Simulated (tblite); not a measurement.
## Run report: C₄H₉Ge, geometry relaxation (part 3 of 4)

Continued. System: C₄H₉Ge, multiplicity 2. Method: GFN2-xTB geometry optimisation, gas phase (tblite 0.8.0). It belongs to a series of runs on one base structure; here: H removed from Ge.

Geometry of the input (Å):
```
C  -0.2726  -0.9787  -0.3212
C  -1.0742  0.1440  0.2395
C  -0.3326  1.4326  0.1900
Ge 1.5211  0.8844  -0.0712
C  1.0957  -1.0036  0.3302
H  -0.7637  -1.9537  -0.0599
H  -0.1928  -0.9056  -1.4275
H  -1.4152  -0.0832  1.2666
H  -1.9729  0.2443  -0.3963
H  -0.6809  2.1166  -0.6168
H  -0.4415  1.9310  1.1835
H  1.7245  0.9440  -1.6076
H  1.7830  -1.6963  -0.1432
H  1.0213  -1.0762  1.4117
```

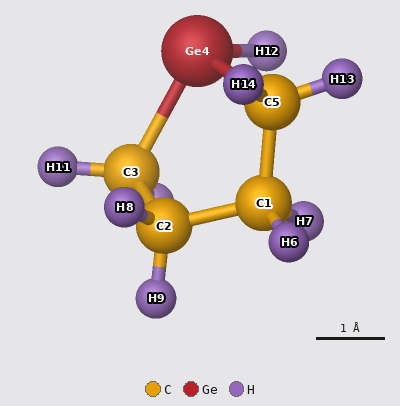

*The geometry at step 48 of the log (ball-and-stick view, seen at a tilt; atoms are numbered from 1 in the order of the input).*

## Trajectory as extended XYZ, continued
```
14
Properties=species:S:1:pos:R:3:forces:R:3 step=38 energy=-408.92185
C    -0.3230   -0.9885   -0.3160   -0.0040  -0.0320  -0.0080
C    -1.1056    0.1433    0.3515   -0.0190   0.0010   0.0030
C    -0.3935    1.4621    0.1102    0.0100   0.0020  -0.0050
Ge    1.5830    0.9383    0.1588   -0.0300  -0.0260   0.0100
C     1.0752   -1.0281    0.2684    0.0380   0.0380  -0.0120
H    -0.8357   -1.9422   -0.1683   -0.0220  -0.0360   0.0270
H    -0.2705   -0.7999   -1.3909    0.0070   0.0170  -0.0170
H    -1.1606   -0.0601    1.4233   -0.0050   0.0210   0.0200
H    -2.1276    0.1815   -0.0343   -0.0100  -0.0170  -0.0150
H    -0.5960    1.8399   -0.8916   -0.0140   0.0350   0.0220
H    -0.6879    2.2156    0.8374    0.0260   0.0110  -0.0370
H     2.0327    1.0770   -1.3606    0.0050   0.0170   0.0260
H     1.7554   -1.6510   -0.3062    0.0020  -0.0310  -0.0090
H     1.0535   -1.3882    1.2963    0.0160  -0.0010  -0.0070
14
Properties=species:S:1:pos:R:3:forces:R:3 step=39 energy=-408.92226
C    -0.3247   -0.9888   -0.3161   -0.0050  -0.0300  -0.0110
C    -1.1051    0.1433    0.3539   -0.0220  -0.0070   0.0100
C    -0.3951    1.4618    0.1070    0.0240  -0.0020  -0.0080
Ge    1.5819    0.9371    0.1638   -0.0310  -0.0020   0.0180
C     1.0755   -1.0282    0.2659    0.0030   0.0080  -0.0210
H    -0.8383   -1.9431   -0.1693   -0.0040  -0.0130   0.0290
H    -0.2749   -0.7982   -1.3911    0.0100   0.0120  -0.0100
H    -1.1538   -0.0581    1.4261   -0.0040   0.0170   0.0310
H    -2.1297    0.1793   -0.0249   -0.0120  -0.0130  -0.0250
H    -0.5946    1.8320   -0.8984   -0.0130   0.0390   0.0290
H    -0.6911    2.2204    0.8288    0.0250  -0.0010  -0.0450
H     2.0420    1.0848   -1.3501    0.0060   0.0140   0.0140
H     1.7539   -1.6516   -0.3106    0.0010  -0.0210  -0.0040
H     1.0534   -1.3911    1.2930    0.0220  -0.0010  -0.0080
14
Properties=species:S:1:pos:R:3:forces:R:3 step=41 energy=-408.92294
C    -0.3270   -0.9908   -0.3165   -0.0070   0.0030   0.0020
C    -1.1053    0.1429    0.3560   -0.0020  -0.0170   0.0050
C    -0.3954    1.4610    0.1031    0.0080  -0.0260  -0.0070
Ge    1.5789    0.9355    0.1689    0.0030   0.0260   0.0140
C     1.0762   -1.0281    0.2618   -0.0420  -0.0470  -0.0160
H    -0.8419   -1.9452   -0.1677    0.0220   0.0150   0.0180
H    -0.2792   -0.7973   -1.3918    0.0010  -0.0080   0.0120
H    -1.1473   -0.0545    1.4295   -0.0080   0.0070   0.0210
H    -2.1319    0.1761   -0.0175   -0.0090  -0.0040  -0.0240
H    -0.5950    1.8270   -0.9031   -0.0080   0.0360   0.0010
H    -0.6918    2.2241    0.8188    0.0130   0.0040  -0.0170
H     2.0525    1.0959   -1.3379    0.0070   0.0100   0.0020
H     1.7515   -1.6556   -0.3151    0.0000   0.0040   0.0010
H     1.0549   -1.3916    1.2892    0.0230  -0.0040  -0.0130
14
Properties=species:S:1:pos:R:3:forces:R:3 step=42 energy=-408.92323
C    -0.3276   -0.9919   -0.3164   -0.0080   0.0170   0.0120
C    -1.1058    0.1426    0.3561    0.0050  -0.0120   0.0000
C    -0.3952    1.4606    0.1020   -0.0090  -0.0270  -0.0070
Ge    1.5776    0.9354    0.1700    0.0190   0.0180   0.0050
C     1.0762   -1.0293    0.2601   -0.0360  -0.0420  -0.0040
H    -0.8428   -1.9458   -0.1659    0.0220   0.0130   0.0120
H    -0.2797   -0.7981   -1.3918   -0.0070  -0.0140   0.0170
H    -1.1467   -0.0526    1.4304   -0.0120   0.0020   0.0040
H    -2.1325    0.1746   -0.0179   -0.0010   0.0000  -0.0140
H    -0.5966    1.8288   -0.9030   -0.0030   0.0240  -0.0100
H    -0.6904    2.2247    0.8167    0.0070   0.0050   0.0000
H     2.0552    1.0999   -1.3347    0.0070   0.0110   0.0000
H     1.7504   -1.6587   -0.3161    0.0000   0.0150  -0.0010
H     1.0572   -1.3906    1.2883    0.0150  -0.0100  -0.0120
14
Properties=species:S:1:pos:R:3:forces:R:3 step=43 energy=-408.92340
C    -0.3279   -0.9924   -0.3161   -0.0070   0.0170   0.0150
C    -1.1062    0.1423    0.3560    0.0040  -0.0020  -0.0020
C    -0.3954    1.4604    0.1014   -0.0140  -0.0140  -0.0080
Ge    1.5773    0.9356    0.1705    0.0190   0.0020  -0.0010
C     1.0758   -1.0308    0.2592   -0.0150  -0.0170   0.0050
H    -0.8428   -1.9458   -0.1646    0.0140   0.0030   0.0090
H    -0.2795   -0.7991   -1.3914   -0.0120  -0.0130   0.0140
H    -1.1472   -0.0514    1.4309   -0.0130  -0.0010  -0.0080
H    -2.1328    0.1736   -0.0192    0.0070   0.0020  -0.0060
H    -0.5979    1.8311   -0.9027    0.0010   0.0110  -0.0090
H    -0.6893    2.2250    0.8163    0.0040  -0.0020   0.0050
H     2.0563    1.1020   -1.3336    0.0070   0.0110  -0.0010
H     1.7498   -1.6608   -0.3166   -0.0010   0.0190  -0.0060
H     1.0593   -1.3902    1.2879    0.0050  -0.0160  -0.0080
14
Properties=species:S:1:pos:R:3:forces:R:3 step=44 energy=-408.92348
C    -0.3280   -0.9924   -0.3157   -0.0040   0.0070   0.0120
C    -1.1064    0.1422    0.3556    0.0000   0.0050  -0.0020
C    -0.3957    1.4603    0.1013   -0.0060  -0.0010  -0.0060
Ge    1.5776    0.9357    0.1701    0.0110  -0.0080  -0.0030
C     1.0754   -1.0317    0.2591    0.0020   0.0050   0.0080
H    -0.8424   -1.9457   -0.1638    0.0050  -0.0050   0.0100
H    -0.2793   -0.8002   -1.3910   -0.0130  -0.0090   0.0090
H    -1.1484   -0.0511    1.4306   -0.0130  -0.0020  -0.0100
H    -2.1326    0.1734   -0.0208    0.0060   0.0020  -0.0040
H    -0.5987    1.8332   -0.9019    0.0020   0.0030  -0.0070
H    -0.6884    2.2247    0.8171    0.0030  -0.0060   0.0060
H     2.0562    1.1026   -1.3342    0.0070   0.0110  -0.0010
H     1.7496   -1.6616   -0.3164   -0.0020   0.0180  -0.0100
H     1.0604   -1.3899    1.2880    0.0000  -0.0190  -0.0020
14
Properties=species:S:1:pos:R:3:forces:R:3 step=45 energy=-408.92355
C    -0.3282   -0.9924   -0.3153    0.0000  -0.0030   0.0080
C    -1.1066    0.1422    0.3555   -0.0030   0.0090  -0.0020
C    -0.3960    1.4601    0.1010    0.0050   0.0090  -0.0040
Ge    1.5781    0.9357    0.1701    0.0010  -0.0110  -0.0030
C     1.0751   -1.0322    0.2590    0.0130   0.0190   0.0080
H    -0.8421   -1.9457   -0.1632   -0.0010  -0.0080   0.0120
H    -0.2797   -0.8010   -1.3906   -0.0120  -0.0060   0.0040
H    -1.1491   -0.0509    1.4304   -0.0130  -0.0010  -0.0080
H    -2.1326    0.1733   -0.0214    0.0030   0.0020  -0.0040
H    -0.5989    1.8342   -0.9020    0.0020  -0.0030  -0.0030
H    -0.6879    2.2246    0.8173    0.0020  -0.0090   0.0040
H     2.0567    1.1035   -1.3342    0.0070   0.0090  -0.0010
H     1.7495   -1.6615   -0.3167   -0.0020   0.0150  -0.0130
H     1.0610   -1.3904    1.2878   -0.0020  -0.0200   0.0020
14
Properties=species:S:1:pos:R:3:forces:R:3 step=46 energy=-408.92364
C    -0.3287   -0.9923   -0.3145    0.0060  -0.0170   0.0010
C    -1.1069    0.1423    0.3554   -0.0060   0.0110  -0.0030
C    -0.3963    1.4598    0.1003    0.0170   0.0190   0.0010
Ge    1.5787    0.9355    0.1703   -0.0120  -0.0090  -0.0020
C     1.0748   -1.0325    0.2590    0.0210   0.0270   0.0060
H    -0.8416   -1.9460   -0.1619   -0.0070  -0.0100   0.0150
H    -0.2809   -0.8020   -1.3898   -0.0100  -0.0030  -0.0020
H    -1.1500   -0.0507    1.4302   -0.0110   0.0010  -0.0030
H    -2.1325    0.1731   -0.0218   -0.0030   0.0020  -0.0060
H    -0.5990    1.8350   -0.9025    0.0020  -0.0100   0.0000
H    -0.6873    2.2245    0.8169    0.0010  -0.0100   0.0030
H     2.0582    1.1054   -1.3336    0.0070   0.0060  -0.0010
H     1.7492   -1.6609   -0.3176   -0.0020   0.0110  -0.0160
H     1.0616   -1.3916    1.2873   -0.0030  -0.0190   0.0060
14
Properties=species:S:1:pos:R:3:forces:R:3 step=47 energy=-408.92377
C    -0.3295   -0.9925   -0.3132    0.0110  -0.0280  -0.0060
C    -1.1073    0.1426    0.3556   -0.0080   0.0090  -0.0040
C    -0.3964    1.4595    0.0989    0.0260   0.0240   0.0080
Ge    1.5792    0.9350    0.1713   -0.0230   0.0000  -0.0010
C     1.0745   -1.0327    0.2587    0.0220   0.0260   0.0020
H    -0.8412   -1.9467   -0.1597   -0.0130  -0.0080   0.0170
H    -0.2833   -0.8034   -1.3887   -0.0050  -0.0010  -0.0080
H    -1.1508   -0.0500    1.4303   -0.0090   0.0060   0.0030
H    -2.1327    0.1727   -0.0217   -0.0090   0.0050  -0.0090
H    -0.5990    1.8351   -0.9040    0.0030  -0.0170   0.0050
H    -0.6866    2.2245    0.8155   -0.0010  -0.0090   0.0030
H     2.0613    1.1092   -1.3315    0.0070   0.0010   0.0000
H     1.7486   -1.6596   -0.3196    0.0000   0.0070  -0.0170
H     1.0625   -1.3942    1.2862   -0.0020  -0.0140   0.0070
14
Properties=species:S:1:pos:R:3:forces:R:3 step=48 energy=-408.92392
C    -0.3304   -0.9931   -0.3118    0.0120  -0.0290  -0.0110
C    -1.1078    0.1430    0.3557   -0.0060   0.0030  -0.0050
C    -0.3961    1.4593    0.0971    0.0230   0.0190   0.0140
Ge    1.5793    0.9345    0.1727   -0.0260   0.0120   0.0000
C     1.0745   -1.0325    0.2583    0.0150   0.0120  -0.0030
H    -0.8410   -1.9477   -0.1567   -0.0150  -0.0030   0.0180
H    -0.2866   -0.8049   -1.3875    0.0010  -0.0030  -0.0110
H    -1.1517   -0.0489    1.4305   -0.0060   0.0110   0.0050
H    -2.1332    0.1721   -0.0216   -0.0110   0.0090  -0.0110
H    -0.5989    1.8347   -0.9059    0.0050  -0.0220   0.0090
H    -0.6858    2.2245    0.8134   -0.0040  -0.0020   0.0050
H     2.0655    1.1139   -1.3284    0.0060  -0.0050   0.0020
H     1.7478   -1.6577   -0.3227    0.0030   0.0040  -0.0170
H     1.0636   -1.3977    1.2847    0.0020  -0.0050   0.0040
14
Properties=species:S:1:pos:R:3:forces:R:3 step=50 energy=-408.92414
C    -0.3313   -0.9947   -0.3101   -0.0020  -0.0020  -0.0040
C    -1.1084    0.1436    0.3557    0.0010  -0.0070  -0.0020
C    -0.3948    1.4594    0.0951   -0.0100  -0.0080   0.0150
Ge    1.5783    0.9345    0.1748   -0.0050   0.0190   0.0030
C     1.0752   -1.0320    0.2576   -0.0070  -0.0150  -0.0100
H    -0.8417   -1.9491   -0.1514   -0.0100   0.0050   0.0140
H    -0.2910   -0.8072   -1.3861    0.0080  -0.0140  -0.0070
H    -1.1533   -0.0463    1.4310   -0.0020   0.0120  -0.0010
H    -2.1340    0.1717   -0.0221    0.0010   0.0150  -0.0090
H    -0.5987    1.8329   -0.9083    0.0100  -0.0170   0.0090
H    -0.6850    2.2245    0.8108   -0.0080   0.0110   0.0070
H     2.0715    1.1200   -1.3235    0.0040  -0.0100   0.0040
H     1.7467   -1.6548   -0.3282    0.0090   0.0040  -0.0090
H     1.0657   -1.4029    1.2825    0.0100   0.0090  -0.0090
14
Properties=species:S:1:pos:R:3:forces:R:3 step=51 energy=-408.92424
C    -0.3315   -0.9956   -0.3095   -0.0110   0.0130   0.0020
C    -1.1087    0.1437    0.3554    0.0030  -0.0070   0.0010
C    -0.3944    1.4595    0.0950   -0.0240  -0.0170   0.0110
Ge    1.5776    0.9351    0.1755    0.0080   0.0110   0.0060
C     1.0755   -1.0321    0.2572   -0.0120  -0.0170  -0.0120
H    -0.8423   -1.9495   -0.1488   -0.0050   0.0070   0.0090
H    -0.2923   -0.8085   -1.3858    0.0080  -0.0190  -0.0010
H    -1.1543   -0.0449    1.4311   -0.0020   0.0070  -0.0050
H    -2.1343    0.1720   -0.0230    0.0100   0.0150  -0.0060
H    -0.5985    1.8318   -0.9088    0.0110  -0.0110   0.0070
H    -0.6849    2.2247    0.8104   -0.0100   0.0120   0.0050
H     2.0736    1.1217   -1.3218    0.0010  -0.0100   0.0040
H     1.7466   -1.6535   -0.3307    0.0110   0.0050  -0.0040
H     1.0670   -1.4048    1.2816    0.0120   0.0120  -0.0150
14
Properties=species:S:1:pos:R:3:forces:R:3 step=52 energy=-408.92437
C    -0.3319   -0.9966   -0.3089   -0.0170   0.0240   0.0080
C    -1.1091    0.1438    0.3552    0.0020  -0.0030   0.0040
C    -0.3944    1.4595    0.0951   -0.0300  -0.0190   0.0050
Ge    1.5770    0.9361    0.1766    0.0180  -0.0050   0.0090
C     1.0757   -1.0325    0.2565   -0.0120  -0.0100  -0.0130
H    -0.8432   -1.9499   -0.1454   -0.0020   0.0080   0.0030
H    -0.2936   -0.8107   -1.3856    0.0060  -0.0230   0.0040
H    -1.1556   -0.0430    1.4311   -0.0020  -0.0010  -0.0070
H    -2.1345    0.1728   -0.0243    0.0160   0.0120  -0.0030
H    -0.5979    1.8303   -0.9092    0.0100  -0.0020   0.0050
H    -0.6850    2.2252    0.8101   -0.0110   0.0080   0.0000
H     2.0763    1.1235   -1.3197   -0.0010  -0.0090   0.0050
H     1.7466   -1.6519   -0.3339    0.0100   0.0050   0.0000
H     1.0689   -1.4070    1.2803    0.0130   0.0150  -0.0190
14
Properties=species:S:1:pos:R:3:forces:R:3 step=53 energy=-408.92450
C    -0.3328   -0.9974   -0.3080   -0.0170   0.0230   0.0100
C    -1.1096    0.1438    0.3551   -0.0010   0.0050   0.0080
C    -0.3949    1.4592    0.0952   -0.0210  -0.0100   0.0000
Ge    1.5765    0.9371    0.1781    0.0200  -0.0210   0.0120
C     1.0757   -1.0330    0.2553   -0.0060   0.0030  -0.0120
H    -0.8442   -1.9501   -0.1415    0.0000   0.0080  -0.0020
H    -0.2953   -0.8135   -1.3851    0.0020  -0.0230   0.0080
H    -1.1571   -0.0409    1.4312   -0.0030  -0.0110  -0.0050
H    -2.1346    0.1738   -0.0255    0.0160   0.0060  -0.0010
H    -0.5969    1.8282   -0.9099    0.0080   0.0060   0.0020
H    -0.6856    2.2261    0.8093   -0.0130   0.0010  -0.0070
H     2.0797    1.1256   -1.3170   -0.0050  -0.0080   0.0050
H     1.7469   -1.6497   -0.3378    0.0060   0.0040   0.0030
H     1.0713   -1.4097    1.2783    0.0130   0.0150  -0.0200
14
Properties=species:S:1:pos:R:3:forces:R:3 step=54 energy=-408.92462
C    -0.3339   -0.9979   -0.3069   -0.0090   0.0120   0.0080
C    -1.1101    0.1440    0.3553   -0.0030   0.0110   0.0080
C    -0.3957    1.4588    0.0952   -0.0020   0.0050  -0.0030
Ge    1.5765    0.9376    0.1802    0.0130  -0.0280   0.0120
C     1.0756   -1.0335    0.2538    0.0030   0.0150  -0.0100
H    -0.8452   -1.9502   -0.1379   -0.0010   0.0070  -0.0040
H    -0.2971   -0.8164   -1.3845   -0.0030  -0.0190   0.0070
H    -1.1582   -0.0392    1.4314   -0.0040  -0.0190   0.0000
H    -2.1346    0.1748   -0.0260    0.0090   0.0010   0.0000
H    -0.5956    1.8260   -0.9110    0.0060   0.0100   0.0010
H    -0.6866    2.2272    0.8078   -0.0140  -0.0060  -0.0120
H     2.0832    1.1278   -1.3139   -0.0070  -0.0070   0.0070
H     1.7472   -1.6474   -0.3417    0.0010   0.0030   0.0030
H     1.0737   -1.4123    1.2759    0.0120   0.0140  -0.0150
14
Properties=species:S:1:pos:R:3:forces:R:3 step=55 energy=-408.92472
C    -0.3351   -0.9980   -0.3059    0.0020  -0.0020   0.0030
C    -1.1105    0.1443    0.3558   -0.0040   0.0130   0.0050
C    -0.3964    1.4585    0.0948    0.0160   0.0170  -0.0040
Ge    1.5767    0.9375    0.1825    0.0040  -0.0250   0.0090
C     1.0753   -1.0336    0.2523    0.0090   0.0190  -0.0060
H    -0.8461   -1.9501   -0.1349   -0.0020   0.0060  -0.0030
H    -0.2991   -0.8189   -1.3837   -0.0080  -0.0120   0.0040
H    -1.1588   -0.0380    1.4320   -0.0050  -0.0210   0.0050
H    -2.1346    0.1756   -0.0260    0.0000  -0.0020   0.0000
H    -0.5943    1.8238   -0.9124    0.0040   0.0100   0.0000
H    -0.6879    2.2284    0.8056   -0.0140  -0.0090  -0.0140
H     2.0867    1.1298   -1.3104   -0.0080  -0.0060   0.0080
H     1.7474   -1.6451   -0.3453   -0.0040   0.0010   0.0000
H     1.0761   -1.4148    1.2733    0.0100   0.0120  -0.0080
14
Properties=species:S:1:pos:R:3:forces:R:3 step=56 energy=-408.92482
C    -0.3363   -0.9979   -0.3048    0.0110  -0.0140  -0.0020
C    -1.1109    0.1448    0.3566   -0.0030   0.0090   0.0010
C    -0.3968    1.4583    0.0942    0.0260   0.0210  -0.0020
Ge    1.5768    0.9369    0.1852   -0.0040  -0.0120   0.0040
C     1.0752   -1.0334    0.2507    0.0120   0.0150  -0.0010
H    -0.8470   -1.9498   -0.1324   -0.0030   0.0030   0.0000
H    -0.3012   -0.8212   -1.3829   -0.0120  -0.0040  -0.0010
H    -1.1591   -0.0371    1.4327   -0.0040  -0.0200   0.0070
H    -2.1347    0.1761   -0.0254   -0.0080  -0.0020   0.0000
H    -0.5930    1.8216   -0.9141    0.0050   0.0100  -0.0010
H    -0.6897    2.2296    0.8028   -0.0120  -0.0080  -0.0110
H     2.0899    1.1316   -1.3064   -0.0080  -0.0060   0.0090
H     1.7475   -1.6428   -0.3489   -0.0070  -0.0020  -0.0040
H     1.0784   -1.4171    1.2705    0.0070   0.0090   0.0020
14
Properties=species:S:1:pos:R:3:forces:R:3 step=57 energy=-408.92490
C    -0.3372   -0.9980   -0.3039    0.0130  -0.0160  -0.0050
C    -1.1112    0.1454    0.3573    0.0010   0.0020  -0.0040
C    -0.3966    1.4584    0.0935    0.0230   0.0150   0.0000
Ge    1.5768    0.9361    0.1878   -0.0050   0.0040   0.0000
C     1.0754   -1.0330    0.2492    0.0090   0.0040   0.0020
H    -0.8479   -1.9496   -0.1302   -0.0020   0.0000   0.0040
H    -0.3032   -0.8232   -1.3822   -0.0140   0.0020  -0.0050
H    -1.1593   -0.0366    1.4335   -0.0030  -0.0150   0.0030
H    -2.1348    0.1764   -0.0248   -0.0100   0.0000   0.0020
H    -0.5918    1.8197   -0.9157    0.0070   0.0090  -0.0020
H    -0.6915    2.2306    0.8000   -0.0090  -0.0020  -0.0060
H     2.0926    1.1331   -1.3026   -0.0070  -0.0050   0.0090
H     1.7473   -1.6408   -0.3521   -0.0080  -0.0030  -0.0070
H     1.0807   -1.4189    1.2680    0.0050   0.0060   0.0090
14
Properties=species:S:1:pos:R:3:forces:R:3 step=59 energy=-408.92499
C    -0.3376   -0.9986   -0.3031    0.0000  -0.0010  -0.0030
C    -1.1112    0.1460    0.3576    0.0050  -0.0070  -0.0060
C    -0.3955    1.4589    0.0930   -0.0030  -0.0070   0.0010
Ge    1.5765    0.9357    0.1901    0.0020   0.0150  -0.0010
C     1.0759   -1.0326    0.2479   -0.0010  -0.0080   0.0030
H    -0.8491   -1.9494   -0.1275    0.0020  -0.0040   0.0060
H    -0.3059   -0.8255   -1.3818   -0.0100   0.0040  -0.0040
H    -1.1599   -0.0368    1.4340    0.0010  -0.0050  -0.0070
H    -2.1352    0.1769   -0.0246    0.0000   0.0020   0.0030
H    -0.5902    1.8186   -0.9169    0.0100   0.0070  -0.0030
H    -0.6936    2.2314    0.7974   -0.0030   0.0070   0.0020
H     2.0948    1.1343   -1.2985   -0.0050  -0.0020   0.0040
H     1.7468   -1.6393   -0.3557   -0.0030  -0.0040  -0.0060
H     1.0835   -1.4200    1.2660    0.0030   0.0020   0.0100
```

The GFN2-xTB geometry optimisation behind this (14 atoms in its input) took 0.28 s of wall time on one thread of Arm Neoverse V1, with a peak memory of 0.18 GiB. The host was shared with other jobs, which can slow a run.
